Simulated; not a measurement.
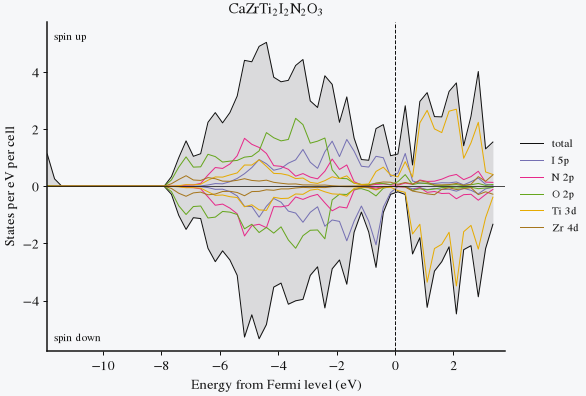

Density of states. Energies are counted from the Fermi level. The partial curves are projected on Löwdin-orthogonalised atomic shells. Spin-down states are drawn negative.

The material is CaZrTi2I2N2O3 (interface cell), 11 atoms in the cell; a = 3.90 Å, b = 3.71 Å, c = 12.93 Å, α = 89.20°, β = 90.38°, γ = 90.44°.

Method: DFT with r2SCAN, PAW plane waves, spin-polarised, 5×5×2 k mesh, Fermi-Dirac smearing of 0.1 eV.

**What is the density of states at the Fermi level?**

It is a metal. The density of states at the Fermi level is about 1.3 per eV and cell (mean within 0.25 eV), or 0.12 per atom.

**How spin-polarised are the states at the Fermi level?**

At the Fermi level spin up gives about 1.1 and spin down about 0.24 states per eV, a polarisation (up − down)/(up + down) of about 0.6.

**Which states dominate at the Fermi level?**

By projected weight, the states within 0.3 eV of the Fermi level are I 5p (40 %) and Ti 3d (35 %).

The atoms aren't at rest in this cell (largest force 4.8 eV/Å), so the relaxed material can differ. Some starting moments didn't survive the run.

The run behind this (11 atoms in its input) needed 1.7 min (wall time) on 2 threads (processor not recorded). The program was a development build.
